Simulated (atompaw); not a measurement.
Run report: Re, pseudopotential generation

Rhenium (Re, Z = 75), core [Kr] 4d10 4f14, reference valence 5s2 5p6 5d5 6s1.5 6p0.5, valence charge 15. Level asked for: PAW (atompaw) potential, PBEsol, scalar-relativistic, made with atompaw 4.2.0.5.

### Input file
```
Re 75
GGA-PBESOL scalarrelativistic loggrid 2001 logderivrange -8 5 326
6 6 5 4 0 0
6 0 1.5
6 1 0.5
5 2 5
0 0 0
c
c
c
c
v
v
c
c
c
v
v
c
c
v
c
2
2.25 1.90 1.80 1.60
n
n
y
2
n
custom rrkj vanderbiltortho sinc
3 -0.5 troulliermartins
1.90
2.00
1.95
2.25
2.25
2.25
```

The lines that ask for output files, and the closing END, are left off the end of the input.

Hardware: 1 CPU thread, shared host.

Launched with:
```bash
atompaw < Re.input > Re.log
```

### Log
```
 Completed calculations for Re (AE)

 Exchange-correlation type: GGA, Perdew-Burke-Ernzerhof modified (PBEsol)

 Radial integration grid is logarithmic
 r0 =   9.1227854E-05 h =   6.8420890E-03   n =      2001 rmax =   8.0000000E+01

 Scalar relativistic calculation

 AEatom converged in  39 iterations
   nz     =  75.00
   delta  =       1.370455889108E-15

 All Electron Orbital energies:
  n  l      occupancy      energy
  1  0      2.0000000E+00 -5.2656118E+03
  2  0      2.0000000E+00 -9.1302681E+02
  3  0      2.0000000E+00 -2.1141580E+02
  4  0      2.0000000E+00 -4.4146340E+01
  5  0      2.0000000E+00 -6.3335270E+00
  6  0      1.5000000E+00 -4.8351672E-01
  2  1      6.0000000E+00 -7.9681450E+02
  3  1      6.0000000E+00 -1.7715620E+02
  4  1      6.0000000E+00 -3.2909433E+01
  5  1      6.0000000E+00 -3.5216795E+00
  6  1      5.0000000E-01 -1.2729974E-01
  3  2      1.0000000E+01 -1.3832319E+02
  4  2      1.0000000E+01 -1.8818935E+01
  5  2      5.0000000E+00 -4.5559157E-01
  4  3      1.4000000E+01 -3.1766756E+00

 Total energy
   Total                    :   -33374.59061072768964

 ---
 Completed calculations for Re (SC)

 Exchange-correlation type: GGA, Perdew-Burke-Ernzerhof modified (PBEsol)

 Radial integration grid is logarithmic
 r0 =   9.1227854E-05 h =   6.8420890E-03   n =      2001 rmax =   8.0000000E+01

 Scalar relativistic calculation

 SCatom converged in   4 iterations
   nz     =  75.00
   delta  =       5.193136050182E-15

 Valence Electron Orbital energies:
  n  l      occupancy      energy
   5  0      2.0000000E+00 -6.3335270E+00
   6  0      1.5000000E+00 -4.8351672E-01
   5  1      6.0000000E+00 -3.5216795E+00
   6  1      5.0000000E-01 -1.2729974E-01
   5  2      5.0000000E+00 -4.5559157E-01

 Total energy
   Total                    :   -33374.59061070749885
   Valence                  :     -784.90813242909257

 PAW parameters:
       lmax =            2
         rc =    2.2642851434291624
        irc =         1480
   rc_shape =    1.9082743597007183
    rc_vloc =    1.8066240809838441
    rc_core =    1.6082364609300566
   Vloc: Norm-conserving Troullier-Martins with l= 3;e=  -5.0000E-01
   Projector type: RRKJ pseudization + Vanderbilt ortho.
   Sinc^2 compensation charge shape zeroed at   1.9083E+00

 Number of basis functions     6
 No.   n  nodes  l      Energy         Cp coeff         Occ
  1    5    4    0   -0.6333527E+01 -0.6151381E+00  0.2000000E+01
  2    6    5    0   -0.4835167E+00 -0.6727686E+00  0.1500000E+01
  3    5    3    1   -0.3521680E+01 -0.8509898E+00  0.6000000E+01
  4    6    4    1   -0.1272997E+00 -0.7089176E+00  0.5000000E+00
  5    5    2    2   -0.4555916E+00 -0.1820693E+01  0.5000000E+01
  6  999    3    2    0.2000000E+01  0.2942792E-01  0.0000000E+00

 Eigenvalues of overlap operator (in the basis of projectors):
    1       -7.97483132E+00
    2       -1.22098351E+00
    3        1.31926967E-02
    4        9.87812424E+00
    5        2.13454618E+01
    6        4.17546845E+01

The overlap operator has at least one negative eigenvalue!
It might be not positive definite...
Program is stopping.
This probably means that your projectors are too similar
or that your PAW basis is incomplete.
Advice: try to change your input parameters (f.i. : reference energies).
```

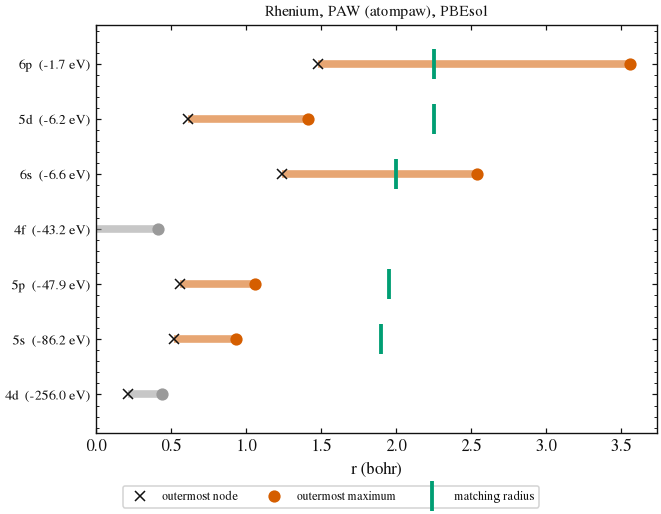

Figure 1. Outer shells of the all-electron reference atom: each bar runs from the outermost node (or the nucleus) to the outermost maximum of u(r); the tick is the radius chosen for the pseudo-wave. Shells without a tick have no pseudo-wave of their own. Levels, nodes and maxima are from ld1.x, scalar-relativistic.

- Radii against the shells: 5s: 1.90 bohr, outside the maximum; 5p: 1.95 bohr, outside the maximum; 6s: 2.00 bohr, between node and maximum; 5d: 2.25 bohr, outside the maximum; 6p: 2.25 bohr, between node and maximum.

### What the run reported

```
 quantity                value
  outcome  ended with an error
wall time                 12 s
```

### Diagnosis

The generator stopped with the message “atompaw: The overlap operator has at least one negative eigenvalue!”. In words: the overlap operator built from these waves and projectors is not positive definite.
